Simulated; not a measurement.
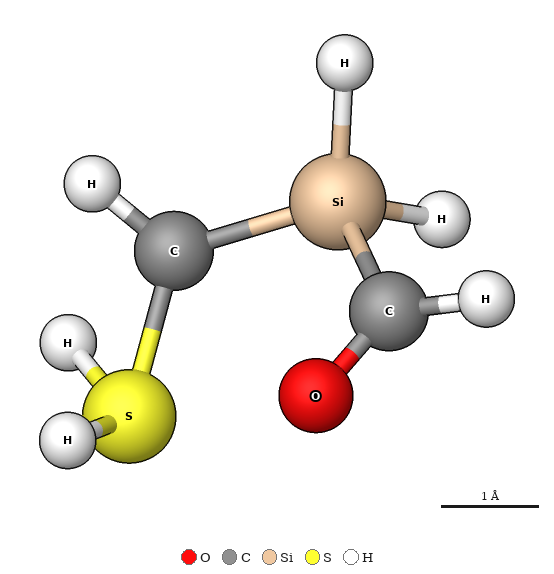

The starting structure (ball-and-stick view, seen at a tilt). Bond lengths as drawn: C–H 1.10 to 1.14 Å, C–O 1.22 Å, C–S 1.79 Å, C–Si 1.84 to 1.95 Å, H–S 1.43 Å and H–Si 1.51 Å.

## Molecular dynamics, with input and output: C2H6OSSi (part 1 of 3)

C2H6OSSi, computed with RKS PBE-D4/def2-SVP.

It belongs to a series of runs on one base structure; here: dynamics from the highest image of the converged band.

### Input
```yaml
crystal:
  periodic: [false, false, false]
  atoms:
    - { symbol: O, position_ang: [-1.462199, -0.717053, 1.237223] }
    - { symbol: C, position_ang: [-0.637576, 0.059181, 1.703158] }
    - { symbol: Si, position_ang: [0.769388, 0.774524, 0.558931] }
    - { symbol: C, position_ang: [0.449456, 0.110618, -1.123107] }
    - { symbol: S, position_ang: [-0.265918, -1.52457, -1.286282] }
    - { symbol: H, position_ang: [-0.703087, 0.342756, 2.806076] }
    - { symbol: H, position_ang: [2.066728, 0.372389, 1.229398] }
    - { symbol: H, position_ang: [0.712469, 2.282898, 0.605245] }
    - { symbol: H, position_ang: [0.221967, 0.777708, -1.969028] }
    - { symbol: H, position_ang: [0.600103, -1.058751, -2.319852] }
    - { symbol: H, position_ang: [-1.68593, -1.4767, -1.421061] }
basis:
  gaussian: { orbitals: def2-SVP }
hamiltonian:
  xc: pbe
  dispersion: d4
md:
  timestep: 0.5
  n_steps: 200
  ensemble: nve
  temperature: 300.0
  initial_velocities: maxwell_boltzmann
  seed: 5654
```

Launch command:
```bash
dft run input.yaml --threads 2 --pin off --max-ram 3072MiB --backend cpu --events-out ev --progress --plain --runs-dir out
```

### What the program printed
```
Engine: dft, aarch64-unknown-linux-gnu
Functional definition: PBE
  parameter kappa = 0.804
  parameter beta = 0.06672455060314922
  exchange = pbe_x(kappa = kappa, mu = beta*pi^2/3)
  correlation = pbe_c(beta = beta)
1208 factors; their error is unknown
mean field evaluation 1: about -22893.3356 eV, gradient 6.8e1 eV
mean field evaluation 2: about -22834.8041 eV, gradient 1.4e2 eV
mean field evaluation 4: about -22903.6676 eV, gradient 2.3e1 eV
mean field evaluation 8: about -22904.7567 eV, gradient 1.6e-1 eV
mean field evaluation 16: about -22904.6810 eV, gradient 1.1e-3 eV
mean field -22904.68095368 eV, -841.7314996975 hartree, gradient 3.3e-5 eV, S^2 0.000000; 0 other end points of the search recorded, 0 dependent functions left out
the calculation of the forces begins
reference -22904.68098840 eV, -841.7315009734 hartree; 28, 28 occupied and 80, 80 virtual orbitals, 1208 factors
md step     0: t =     0.00 fs  T =   300.0 K  F+E_penalty+E_count = -22904.96181666 eV  E_kin = 0.349002 eV  conserved = -22904.61281467 eV  (30 SCF iters)
these checks for a lower state are left out or cut short: starts, cluster_reference, orbital_swaps, neighbouring_geometries, increment
1208 factors; their error is unknown
mean field -22904.68067992 eV, -841.7314896370 hartree, gradient 1.2e-5 eV, S^2 0.000000; 0 other end points of the search recorded, 0 dependent functions left out
the calculation of the forces begins
reference -22904.68071475 eV, -841.7314909168 hartree; 28, 28 occupied and 80, 80 virtual orbitals, 1208 factors
md step     1: t =     0.50 fs  T =   299.7 K  F+E_penalty+E_count = -22904.96139559 eV  E_kin = 0.348599 eV  conserved = -22904.61279613 eV  (30 SCF iters)
[... from here on the SCF iterations and repeated set-up lines of each step are left out, up to the last step ...]
md step     2: t =     1.00 fs  T =   298.8 K  F+E_penalty+E_count = -22904.96036888 eV  E_kin = 0.347621 eV  conserved = -22904.61274764 eV  (31 SCF iters)
md step     3: t =     1.50 fs  T =   298.1 K  F+E_penalty+E_count = -22904.95950759 eV  E_kin = 0.346832 eV  conserved = -22904.61267529 eV  (30 SCF iters)
md step     4: t =     2.00 fs  T =   298.6 K  F+E_penalty+E_count = -22904.95997448 eV  E_kin = 0.347387 eV  conserved = -22904.61258706 eV  (31 SCF iters)
md step     5: t =     2.50 fs  T =   301.5 K  F+E_penalty+E_count = -22904.96319812 eV  E_kin = 0.350706 eV  conserved = -22904.61249248 eV  (31 SCF iters)
md step     6: t =     3.00 fs  T =   308.0 K  F+E_penalty+E_count = -22904.97072756 eV  E_kin = 0.358327 eV  conserved = -22904.61240106 eV  (31 SCF iters)
md step     7: t =     3.50 fs  T =   319.6 K  F+E_penalty+E_count = -22904.98408864 eV  E_kin = 0.371767 eV  conserved = -22904.61232145 eV  (31 SCF iters)
md step     8: t =     4.00 fs  T =   337.3 K  F+E_penalty+E_count = -22905.00465707 eV  E_kin = 0.392396 eV  conserved = -22904.61226071 eV  (31 SCF iters)
md step     9: t =     4.50 fs  T =   362.2 K  F+E_penalty+E_count = -22905.03355723 eV  E_kin = 0.421332 eV  conserved = -22904.61222490 eV  (32 SCF iters, 3 dispersion substeps)
md step    10: t =     5.00 fs  T =   394.9 K  F+E_penalty+E_count = -22905.07158130 eV  E_kin = 0.459361 eV  conserved = -22904.61221981 eV  (32 SCF iters, 3 dispersion substeps)
md step    11: t =     5.50 fs  T =   435.7 K  F+E_penalty+E_count = -22905.11911476 eV  E_kin = 0.506862 eV  conserved = -22904.61225244 eV  (32 SCF iters, 3 dispersion substeps)
md step    12: t =     6.00 fs  T =   484.6 K  F+E_penalty+E_count = -22905.17604870 eV  E_kin = 0.563718 eV  conserved = -22904.61233027 eV  (31 SCF iters, 3 dispersion substeps)
md step    13: t =     6.50 fs  T =   540.9 K  F+E_penalty+E_count = -22905.24167333 eV  E_kin = 0.629211 eV  conserved = -22904.61246197 eV  (31 SCF iters, 3 dispersion substeps)
md step    14: t =     7.00 fs  T =   603.4 K  F+E_penalty+E_count = -22905.31455875 eV  E_kin = 0.701906 eV  conserved = -22904.61265312 eV  (31 SCF iters, 3 dispersion substeps)
md step    15: t =     7.50 fs  T =   670.1 K  F+E_penalty+E_count = -22905.39246796 eV  E_kin = 0.779565 eV  conserved = -22904.61290277 eV  (31 SCF iters, 3 dispersion substeps)
md step    16: t =     8.00 fs  T =   738.5 K  F+E_penalty+E_count = -22905.47235612 eV  E_kin = 0.859157 eV  conserved = -22904.61319900 eV  (31 SCF iters, 3 dispersion substeps)
md step    17: t =     8.50 fs  T =   805.4 K  F+E_penalty+E_count = -22905.55050947 eV  E_kin = 0.936989 eV  conserved = -22904.61352026 eV  (31 SCF iters, 3 dispersion substeps)
md step    18: t =     9.00 fs  T =   867.3 K  F+E_penalty+E_count = -22905.62282606 eV  E_kin = 1.008988 eV  conserved = -22904.61383848 eV  (30 SCF iters, 3 dispersion substeps)
md step    19: t =     9.50 fs  T =   920.7 K  F+E_penalty+E_count = -22905.68519999 eV  E_kin = 1.071076 eV  conserved = -22904.61412389 eV  (32 SCF iters, 3 dispersion substeps)
md step    20: t =    10.00 fs  T =   962.4 K  F+E_penalty+E_count = -22905.73394258 eV  E_kin = 1.119592 eV  conserved = -22904.61435012 eV  (31 SCF iters, 3 dispersion substeps)
md step    21: t =    10.50 fs  T =   990.0 K  F+E_penalty+E_count = -22905.76616630 eV  E_kin = 1.151670 eV  conserved = -22904.61449670 eV  (31 SCF iters, 3 dispersion substeps)
md step    22: t =    11.00 fs  T =  1001.9 K  F+E_penalty+E_count = -22905.78007923 eV  E_kin = 1.165525 eV  conserved = -22904.61455465 eV  (30 SCF iters, 3 dispersion substeps)
md step    23: t =    11.50 fs  T =   997.7 K  F+E_penalty+E_count = -22905.77514068 eV  E_kin = 1.160618 eV  conserved = -22904.61452303 eV  (31 SCF iters, 3 dispersion substeps)
md step    24: t =    12.00 fs  T =   977.9 K  F+E_penalty+E_count = -22905.75208054 eV  E_kin = 1.137670 eV  conserved = -22904.61441061 eV  (30 SCF iters, 3 dispersion substeps)
md step    25: t =    12.50 fs  T =   944.3 K  F+E_penalty+E_count = -22905.71278480 eV  E_kin = 1.098552 eV  conserved = -22904.61423249 eV  (31 SCF iters, 3 dispersion substeps)
md step    26: t =    13.00 fs  T =   899.2 K  F+E_penalty+E_count = -22905.66008438 eV  E_kin = 1.046077 eV  conserved = -22904.61400709 eV  (31 SCF iters, 3 dispersion substeps)
md step    27: t =    13.50 fs  T =   845.6 K  F+E_penalty+E_count = -22905.59748191 eV  E_kin = 0.983726 eV  conserved = -22904.61375621 eV  (31 SCF iters, 3 dispersion substeps)
md step    28: t =    14.00 fs  T =   786.8 K  F+E_penalty+E_count = -22905.52884367 eV  E_kin = 0.915344 eV  conserved = -22904.61349952 eV  (32 SCF iters, 3 dispersion substeps)
md step    29: t =    14.50 fs  T =   726.2 K  F+E_penalty+E_count = -22905.45810355 eV  E_kin = 0.844848 eV  conserved = -22904.61325522 eV  (32 SCF iters, 3 dispersion substeps)
md step    30: t =    15.00 fs  T =   667.0 K  F+E_penalty+E_count = -22905.38899631 eV  E_kin = 0.775958 eV  conserved = -22904.61303833 eV  (31 SCF iters, 3 dispersion substeps)
md step    31: t =    15.50 fs  T =   612.0 K  F+E_penalty+E_count = -22905.32483982 eV  E_kin = 0.711983 eV  conserved = -22904.61285701 eV  (31 SCF iters, 3 dispersion substeps)
md step    32: t =    16.00 fs  T =   563.6 K  F+E_penalty+E_count = -22905.26838875 eV  E_kin = 0.655670 eV  conserved = -22904.61271841 eV  (32 SCF iters, 3 dispersion substeps)
md step    33: t =    16.50 fs  T =   523.6 K  F+E_penalty+E_count = -22905.22173992 eV  E_kin = 0.609115 eV  conserved = -22904.61262449 eV  (32 SCF iters, 3 dispersion substeps)
md step    34: t =    17.00 fs  T =   493.2 K  F+E_penalty+E_count = -22905.18629606 eV  E_kin = 0.573722 eV  conserved = -22904.61257445 eV  (32 SCF iters, 3 dispersion substeps)
md step    35: t =    17.50 fs  T =   472.9 K  F+E_penalty+E_count = -22905.16276585 eV  E_kin = 0.550198 eV  conserved = -22904.61256783 eV  (30 SCF iters, 3 dispersion substeps)
md step    36: t =    18.00 fs  T =   463.0 K  F+E_penalty+E_count = -22905.15117728 eV  E_kin = 0.538575 eV  conserved = -22904.61260220 eV  (32 SCF iters, 3 dispersion substeps)
md step    37: t =    18.50 fs  T =   462.7 K  F+E_penalty+E_count = -22905.15090562 eV  E_kin = 0.538229 eV  conserved = -22904.61267712 eV  (32 SCF iters, 3 dispersion substeps)
md step    38: t =    19.00 fs  T =   471.0 K  F+E_penalty+E_count = -22905.16070320 eV  E_kin = 0.547914 eV  conserved = -22904.61278896 eV  (32 SCF iters, 3 dispersion substeps)
md step    39: t =    19.50 fs  T =   486.4 K  F+E_penalty+E_count = -22905.17876227 eV  E_kin = 0.565832 eV  conserved = -22904.61292995 eV  (32 SCF iters, 3 dispersion substeps)
md step    40: t =    20.00 fs  T =   506.9 K  F+E_penalty+E_count = -22905.20283670 eV  E_kin = 0.589749 eV  conserved = -22904.61308769 eV  (33 SCF iters, 3 dispersion substeps)
md step    41: t =    20.50 fs  T =   530.5 K  F+E_penalty+E_count = -22905.23044756 eV  E_kin = 0.617206 eV  conserved = -22904.61324183 eV  (32 SCF iters, 3 dispersion substeps)
md step    42: t =    21.00 fs  T =   555.1 K  F+E_penalty+E_count = -22905.25918870 eV  E_kin = 0.645820 eV  conserved = -22904.61336831 eV  (32 SCF iters, 3 dispersion substeps)
md step    43: t =    21.50 fs  T =   579.1 K  F+E_penalty+E_count = -22905.28708282 eV  E_kin = 0.673638 eV  conserved = -22904.61344485 eV  (32 SCF iters, 3 dispersion substeps)
md step    44: t =    22.00 fs  T =   601.2 K  F+E_penalty+E_count = -22905.31288788 eV  E_kin = 0.699424 eV  conserved = -22904.61346415 eV  (32 SCF iters, 3 dispersion substeps)
md step    45: t =    22.50 fs  T =   621.3 K  F+E_penalty+E_count = -22905.33619304 eV  E_kin = 0.722752 eV  conserved = -22904.61344144 eV  (32 SCF iters, 3 dispersion substeps)
md step    46: t =    23.00 fs  T =   639.3 K  F+E_penalty+E_count = -22905.35718573 eV  E_kin = 0.743771 eV  conserved = -22904.61341487 eV  (32 SCF iters, 3 dispersion substeps)
md step    47: t =    23.50 fs  T =   655.6 K  F+E_penalty+E_count = -22905.37610061 eV  E_kin = 0.762670 eV  conserved = -22904.61343053 eV  (31 SCF iters, 3 dispersion substeps)
md step    48: t =    24.00 fs  T =   669.7 K  F+E_penalty+E_count = -22905.39257359 eV  E_kin = 0.779057 eV  conserved = -22904.61351672 eV  (31 SCF iters, 3 dispersion substeps)
md step    49: t =    24.50 fs  T =   680.5 K  F+E_penalty+E_count = -22905.40525921 eV  E_kin = 0.791595 eV  conserved = -22904.61366438 eV  (32 SCF iters, 3 dispersion substeps)
md step    50: t =    25.00 fs  T =   686.1 K  F+E_penalty+E_count = -22905.41198159 eV  E_kin = 0.798154 eV  conserved = -22904.61382745 eV  (32 SCF iters, 3 dispersion substeps)
md step    51: t =    25.50 fs  T =   684.6 K  F+E_penalty+E_count = -22905.41040024 eV  E_kin = 0.796454 eV  conserved = -22904.61394576 eV  (32 SCF iters, 3 dispersion substeps)
md step    52: t =    26.00 fs  T =   674.7 K  F+E_penalty+E_count = -22905.39887280 eV  E_kin = 0.784900 eV  conserved = -22904.61397287 eV  (32 SCF iters, 3 dispersion substeps)
md step    53: t =    26.50 fs  T =   656.1 K  F+E_penalty+E_count = -22905.37711778 eV  E_kin = 0.763224 eV  conserved = -22904.61389357 eV  (32 SCF iters, 3 dispersion substeps)
md step    54: t =    27.00 fs  T =   629.8 K  F+E_penalty+E_count = -22905.34643583 eV  E_kin = 0.732712 eV  conserved = -22904.61372361 eV  (32 SCF iters, 3 dispersion substeps)
md step    55: t =    27.50 fs  T =   598.3 K  F+E_penalty+E_count = -22905.30949586 eV  E_kin = 0.696002 eV  conserved = -22904.61349385 eV  (32 SCF iters, 3 dispersion substeps)
md step    56: t =    28.00 fs  T =   564.4 K  F+E_penalty+E_count = -22905.26987481 eV  E_kin = 0.656636 eV  conserved = -22904.61323926 eV  (32 SCF iters, 3 dispersion substeps)
md step    57: t =    28.50 fs  T =   531.7 K  F+E_penalty+E_count = -22905.23154161 eV  E_kin = 0.618553 eV  conserved = -22904.61298880 eV  (32 SCF iters, 3 dispersion substeps)
md step    58: t =    29.00 fs  T =   503.4 K  F+E_penalty+E_count = -22905.19841888 eV  E_kin = 0.585656 eV  conserved = -22904.61276320 eV  (32 SCF iters, 3 dispersion substeps)
md step    59: t =    29.50 fs  T =   482.6 K  F+E_penalty+E_count = -22905.17405651 eV  E_kin = 0.561479 eV  conserved = -22904.61257800 eV  (32 SCF iters, 3 dispersion substeps)
md step    60: t =    30.00 fs  T =   471.9 K  F+E_penalty+E_count = -22905.16138509 eV  E_kin = 0.548940 eV  conserved = -22904.61244506 eV  (32 SCF iters, 3 dispersion substeps)
md step    61: t =    30.50 fs  T =   472.9 K  F+E_penalty+E_count = -22905.16251557 eV  E_kin = 0.550140 eV  conserved = -22904.61237545 eV  (32 SCF iters, 3 dispersion substeps)
md step    62: t =    31.00 fs  T =   486.7 K  F+E_penalty+E_count = -22905.17856695 eV  E_kin = 0.566189 eV  conserved = -22904.61237814 eV  (32 SCF iters, 3 dispersion substeps)
md step    63: t =    31.50 fs  T =   513.3 K  F+E_penalty+E_count = -22905.20954136 eV  E_kin = 0.597084 eV  conserved = -22904.61245708 eV  (31 SCF iters, 3 dispersion substeps)
md step    64: t =    32.00 fs  T =   551.6 K  F+E_penalty+E_count = -22905.25427418 eV  E_kin = 0.641665 eV  conserved = -22904.61260889 eV  (31 SCF iters, 3 dispersion substeps)
md step    65: t =    32.50 fs  T =   599.7 K  F+E_penalty+E_count = -22905.31047619 eV  E_kin = 0.697648 eV  conserved = -22904.61282781 eV  (31 SCF iters, 3 dispersion substeps)
md step    66: t =    33.00 fs  T =   654.8 K  F+E_penalty+E_count = -22905.37483661 eV  E_kin = 0.761732 eV  conserved = -22904.61310469 eV  (31 SCF iters, 3 dispersion substeps)
md step    67: t =    33.50 fs  T =   713.2 K  F+E_penalty+E_count = -22905.44316610 eV  E_kin = 0.829735 eV  conserved = -22904.61343100 eV  (31 SCF iters, 3 dispersion substeps)
md step    68: t =    34.00 fs  T =   770.8 K  F+E_penalty+E_count = -22905.51055242 eV  E_kin = 0.896759 eV  conserved = -22904.61379363 eV  (30 SCF iters, 3 dispersion substeps)
md step    69: t =    34.50 fs  T =   823.0 K  F+E_penalty+E_count = -22905.57157439 eV  E_kin = 0.957403 eV  conserved = -22904.61417147 eV  (31 SCF iters, 3 dispersion substeps)
md step    70: t =    35.00 fs  T =   864.9 K  F+E_penalty+E_count = -22905.62065166 eV  E_kin = 1.006125 eV  conserved = -22904.61452636 eV  (30 SCF iters, 3 dispersion substeps)
md step    71: t =    35.50 fs  T =   892.1 K  F+E_penalty+E_count = -22905.65264400 eV  E_kin = 1.037845 eV  conserved = -22904.61479862 eV  (30 SCF iters, 3 dispersion substeps)
md step    72: t =    36.00 fs  T =   901.6 K  F+E_penalty+E_count = -22905.66376214 eV  E_kin = 1.048849 eV  conserved = -22904.61491362 eV  (32 SCF iters, 3 dispersion substeps)
md step    73: t =    36.50 fs  T =   892.2 K  F+E_penalty+E_count = -22905.65268502 eV  E_kin = 1.037883 eV  conserved = -22904.61480224 eV  (32 SCF iters, 3 dispersion substeps)
md step    74: t =    37.00 fs  T =   865.7 K  F+E_penalty+E_count = -22905.62151412 eV  E_kin = 1.007064 eV  conserved = -22904.61445029 eV  (32 SCF iters, 3 dispersion substeps)
md step    75: t =    37.50 fs  T =   826.9 K  F+E_penalty+E_count = -22905.57589549 eV  E_kin = 0.961957 eV  conserved = -22904.61393854 eV  (32 SCF iters, 3 dispersion substeps)
md step    76: t =    38.00 fs  T =   782.5 K  F+E_penalty+E_count = -22905.52373278 eV  E_kin = 0.910290 eV  conserved = -22904.61344253 eV  (33 SCF iters, 3 dispersion substeps)
md step    77: t =    38.50 fs  T =   738.7 K  F+E_penalty+E_count = -22905.47256336 eV  E_kin = 0.859407 eV  conserved = -22904.61315619 eV  (33 SCF iters, 3 dispersion substeps)
md step    78: t =    39.00 fs  T =   699.3 K  F+E_penalty+E_count = -22905.42672387 eV  E_kin = 0.813547 eV  conserved = -22904.61317659 eV  (32 SCF iters, 3 dispersion substeps)
md step    79: t =    39.50 fs  T =   664.0 K  F+E_penalty+E_count = -22905.38595303 eV  E_kin = 0.772515 eV  conserved = -22904.61343754 eV  (33 SCF iters, 3 dispersion substeps)
md step    80: t =    40.00 fs  T =   629.7 K  F+E_penalty+E_count = -22905.34634017 eV  E_kin = 0.732583 eV  conserved = -22904.61375765 eV  (33 SCF iters, 3 dispersion substeps)
md step    81: t =    40.50 fs  T =   592.3 K  F+E_penalty+E_count = -22905.30296009 eV  E_kin = 0.689004 eV  conserved = -22904.61395597 eV  (33 SCF iters, 3 dispersion substeps)
md step    82: t =    41.00 fs  T =   549.0 K  F+E_penalty+E_count = -22905.25256297 eV  E_kin = 0.638623 eV  conserved = -22904.61394009 eV  (31 SCF iters, 3 dispersion substeps)
md step    83: t =    41.50 fs  T =   499.7 K  F+E_penalty+E_count = -22905.19502434 eV  E_kin = 0.581304 eV  conserved = -22904.61372037 eV  (32 SCF iters, 3 dispersion substeps)
md step    84: t =    42.00 fs  T =   446.9 K  F+E_penalty+E_count = -22905.13330215 eV  E_kin = 0.519934 eV  conserved = -22904.61336845 eV  (32 SCF iters, 3 dispersion substeps)
md step    85: t =    42.50 fs  T =   395.0 K  F+E_penalty+E_count = -22905.07243664 eV  E_kin = 0.459466 eV  conserved = -22904.61297071 eV  (33 SCF iters, 3 dispersion substeps)
md step    86: t =    43.00 fs  T =   348.7 K  F+E_penalty+E_count = -22905.01827242 eV  E_kin = 0.405672 eV  conserved = -22904.61260003 eV  (34 SCF iters, 3 dispersion substeps)
md step    87: t =    43.50 fs  T =   312.9 K  F+E_penalty+E_count = -22904.97635153 eV  E_kin = 0.364047 eV  conserved = -22904.61230475 eV  (33 SCF iters, 3 dispersion substeps)
md step    88: t =    44.00 fs  T =   291.4 K  F+E_penalty+E_count = -22904.95114795 eV  E_kin = 0.339036 eV  conserved = -22904.61211209 eV  (33 SCF iters, 3 dispersion substeps)
md step    89: t =    44.50 fs  T =   286.8 K  F+E_penalty+E_count = -22904.94562439 eV  E_kin = 0.333590 eV  conserved = -22904.61203453 eV  (32 SCF iters, 3 dispersion substeps)
md step    90: t =    45.00 fs  T =   300.0 K  F+E_penalty+E_count = -22904.96102998 eV  E_kin = 0.348957 eV  conserved = -22904.61207297 eV  (32 SCF iters, 3 dispersion substeps)
md step    91: t =    45.50 fs  T =   330.6 K  F+E_penalty+E_count = -22904.99687380 eV  E_kin = 0.384654 eV  conserved = -22904.61221943 eV  (33 SCF iters, 3 dispersion substeps)
md step    92: t =    46.00 fs  T =   377.0 K  F+E_penalty+E_count = -22905.05104388 eV  E_kin = 0.438587 eV  conserved = -22904.61245671 eV  (33 SCF iters, 3 dispersion substeps)
md step    93: t =    46.50 fs  T =   436.1 K  F+E_penalty+E_count = -22905.12008506 eV  E_kin = 0.507331 eV  conserved = -22904.61275366 eV  (33 SCF iters, 3 dispersion substeps)
md step    94: t =    47.00 fs  T =   504.3 K  F+E_penalty+E_count = -22905.19967895 eV  E_kin = 0.586615 eV  conserved = -22904.61306431 eV  (32 SCF iters, 3 dispersion substeps)
md step    95: t =    47.50 fs  T =   577.6 K  F+E_penalty+E_count = -22905.28533476 eV  E_kin = 0.672002 eV  conserved = -22904.61333316 eV  (31 SCF iters, 3 dispersion substeps)
md step    96: t =    48.00 fs  T =   653.0 K  F+E_penalty+E_count = -22905.37319562 eV  E_kin = 0.759682 eV  conserved = -22904.61351330 eV  (32 SCF iters, 3 dispersion substeps)
md step    97: t =    48.50 fs  T =   728.2 K  F+E_penalty+E_count = -22905.46068589 eV  E_kin = 0.847090 eV  conserved = -22904.61359574 eV  (32 SCF iters, 3 dispersion substeps)
md step    98: t =    49.00 fs  T =   802.0 K  F+E_penalty+E_count = -22905.54658722 eV  E_kin = 0.932954 eV  conserved = -22904.61363297 eV  (32 SCF iters, 3 dispersion substeps)
md step    99: t =    49.50 fs  T =   873.8 K  F+E_penalty+E_count = -22905.63023262 eV  E_kin = 1.016503 eV  conserved = -22904.61372990 eV  (30 SCF iters, 3 dispersion substeps)
md step   100: t =    50.00 fs  T =   942.1 K  F+E_penalty+E_count = -22905.70999303 eV  E_kin = 1.096007 eV  conserved = -22904.61398612 eV  (30 SCF iters, 3 dispersion substeps)
md step   101: t =    50.50 fs  T =  1003.6 K  F+E_penalty+E_count = -22905.78190158 eV  E_kin = 1.167486 eV  conserved = -22904.61441554 eV  (30 SCF iters, 3 dispersion substeps)
```

The PBE-D4/def2-SVP dynamics run behind this (11 atoms in its input) took 6.6 min of wall time on 2 threads of Arm Neoverse V1, with a peak memory of 0.14 GiB. The host was shared, and the program was a development build.
